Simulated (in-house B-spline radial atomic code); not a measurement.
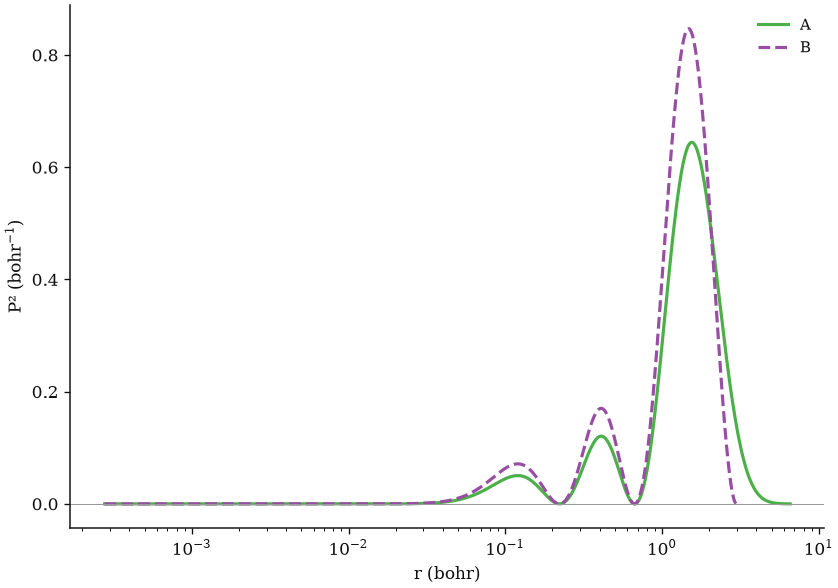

The hafnium ion Hf³⁺ in [Kr] 4d10 4f14 5s2 5p5 5d2 was computed in two surroundings: the hard spherical wall at 2.99 bohr; the hard spherical wall at 7.48 bohr. The calculation used an in-house B-spline radial code at this level: non-relativistic Hartree-Fock, average of configuration, point nucleus, hard spherical wall, basis-set limit.

The plot shows P² of the 5d orbital in both runs.

Assign A and B.

Answer. A is the hard spherical wall at 7.48 bohr (⟨r⟩ = 1.88 bohr, eigenvalue −34.2 eV); B is the hard spherical wall at 2.99 bohr (⟨r⟩ = 1.57 bohr, eigenvalue −28.0 eV). The tighter surroundings squeeze the orbital.

Time and hardware: of two timed runs behind this, the shorter took 0.23 s of wall time and the longer 0.25 s, on one thread (processor not recorded).
